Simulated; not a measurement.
# How the atoms sit in TiS₂

TiS₂ (space group I4₁/acd, No. 142), with a = 6.000 Å and c = 12.138 Å. Cell and atoms were relaxed with PBE.

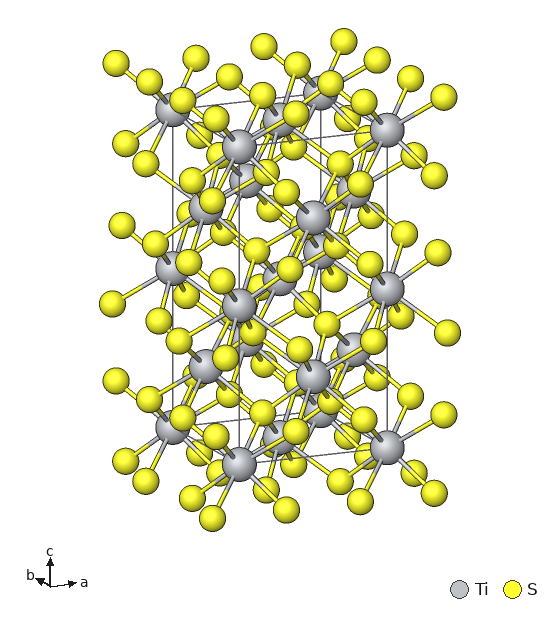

The frame is the conventional cell. Atoms beyond the cell are drawn where they complete the neighbours of those inside.

## Questions

1. By how many S atoms is Ti surrounded, and in which shape?
2. And seen from S: to which atoms is it bound?
3. Which formula do these two numbers give?

## Answers

1. Eight S, at the corners of a distorted cube, four at 2.46 Å and four at 2.77 Å.
2. To four Ti.
3. Each Ti has 8 bonds to S and each S has 4 to Ti, so there are 8/4 = 2 S for each Ti: TiS₂.

This arrangement was built for the calculation; it isn't taken from a measured crystal.

The run (cell relaxation, PBE, TiS2, 12 atoms, k-mesh 6×6×6, cutoff 420 eV) took 47 s on 4 threads of Arm Neoverse V1, shared host.
